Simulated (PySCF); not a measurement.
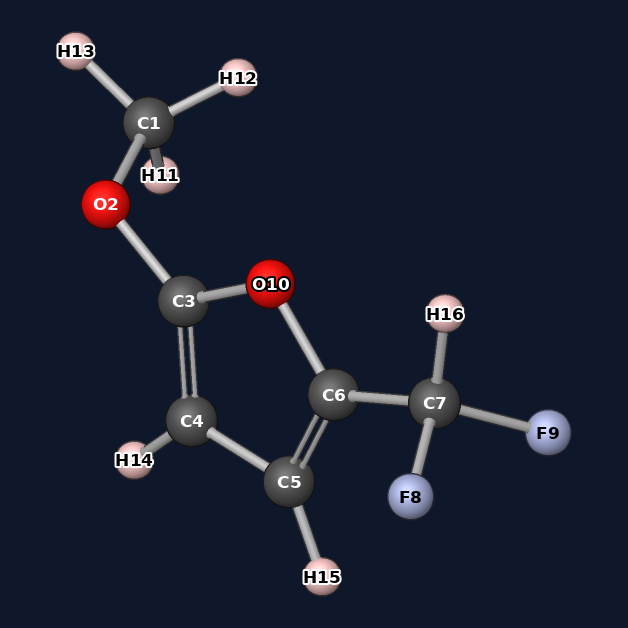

The questions are on isotropic NMR shieldings of the O atoms. Geometry: an image of a reaction path computed with GFN2-xTB, not a minimum. Properties computed with GIAO PBE0/pcSseg-1 NMR shielding, non-relativistic, gas phase (PySCF 2.14.0).

Give the isotropic NMR shieldings of the O atoms atom by atom.

```csv
atom,σ (ppm)
O2,265.3
O10,33.6
```

Run time: the PBE0/pcSseg-1 NMR shielding run behind this (16 atoms in its input) took 47 s of wall time on one thread of Arm Neoverse N1, with a peak memory of 0.96 GiB. The host was shared with other jobs.
